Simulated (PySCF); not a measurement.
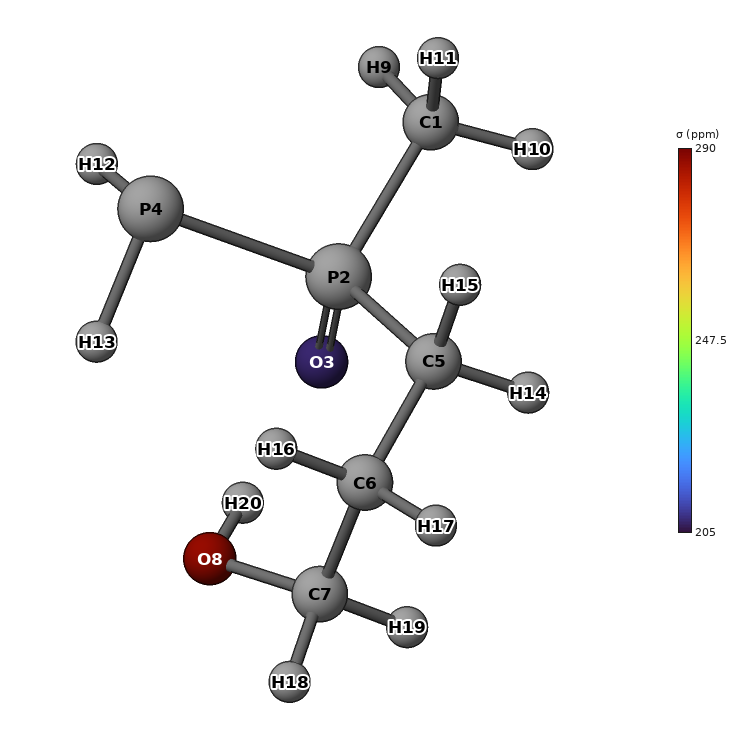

Atoms are coloured by their isotropic NMR shieldings (O only, the others grey). The computed structure is the end point of a PBE0-D3(BJ)/def2-SVP optimisation. No frequency run is at hand to confirm it as a minimum. Method: GIAO PBE0/pcSseg-1 NMR shielding, non-relativistic, IEF-PCM tetrahydrofuran (PySCF 2.14.0).

Give the isotropic NMR shieldings of the O atoms atom by atom.

```json
{"atom": "O3", "σ (ppm)": "207.6"}
{"atom": "O8", "σ (ppm)": "287.4"}
```

Timing: the PBE0/pcSseg-1 NMR shielding run behind this (20 atoms in its input) took 35 s of wall time on one thread of Arm Neoverse V2, with a peak memory of 1.2 GiB. The host was shared with other jobs, which can slow a run.
